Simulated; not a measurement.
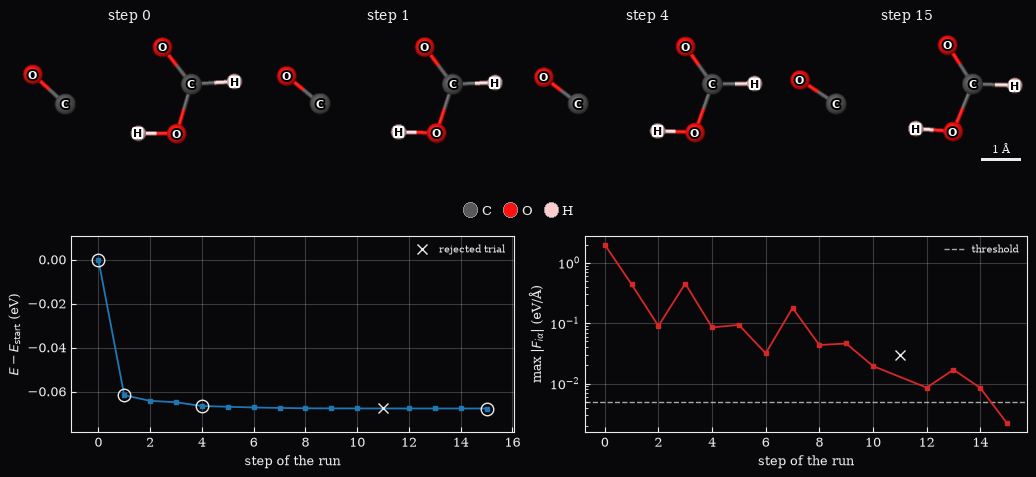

Frames of a relaxation of C₂H₂O₃, marked on the history of the run. Style: ball-and-stick. Shown face on.

Theory: RKS PBE0-D4/def2-TZVP.

Input
```yaml
crystal:
  periodic: [false, false, false]
  atoms:
    - {symbol: C, position_ang: [-0.513601, 0.138316, -1.963510]}
    - {symbol: O, position_ang: [0.076102, -0.135000, -2.899792]}
    - {symbol: O, position_ang: [-0.821893, 0.371113, 1.002099]}
    - {symbol: C, position_ang: [0.405644, -0.121645, 1.205076]}
    - {symbol: O, position_ang: [1.181386, -0.469484, 0.336455]}
    - {symbol: H, position_ang: [-0.950135, 0.387009, 0.015605]}
    - {symbol: H, position_ang: [0.622497, -0.170308, 2.304067]}
basis:
  gaussian: {orbitals: def2-TZVP}
hamiltonian: {xc: pbe0, dispersion: d4}
relax: {f_tol: 0.005, max_steps: 200}
```

Launched with:
```bash
dft run in.yaml --threads 4 --pin off --events-out ev --progress --plain --max-ram 9574MiB
```

> Describe the path.

After 14 accepted moves (15 points after the start) the energy has fallen by 0.068 eV. Largest force component: 2 eV/Å at the start, 0.0022 eV/Å at the end. The line search rejected the trial step at point 11 of the run. O2 moves most after the best rigid fit: 0.29 Å. By element the largest moves are O 0.29 Å, C 0.16 Å, H 0.14 Å. Some distances before and after: C4–H7 1.121 → 1.100 Å, O3–H6 0.995 → 0.975 Å, C1–O2 1.140 → 1.121 Å, C4–O5 1.215 → 1.197 Å. From step 0 to 1: O2 moves most (0.14 Å), energy −0.062 eV. From step 1 to 4: O2 moves most (0.06 Å), energy −0.005 eV. From step 4 to 15: O2 moves most (0.10 Å), energy −0.001 eV.

Run time: the PBE0-D4/def2-TZVP relaxation behind this (7 atoms in its input) needed 27 s of wall time on 4 threads of AMD EPYC 7R43. The host was shared, and the program was a development build.
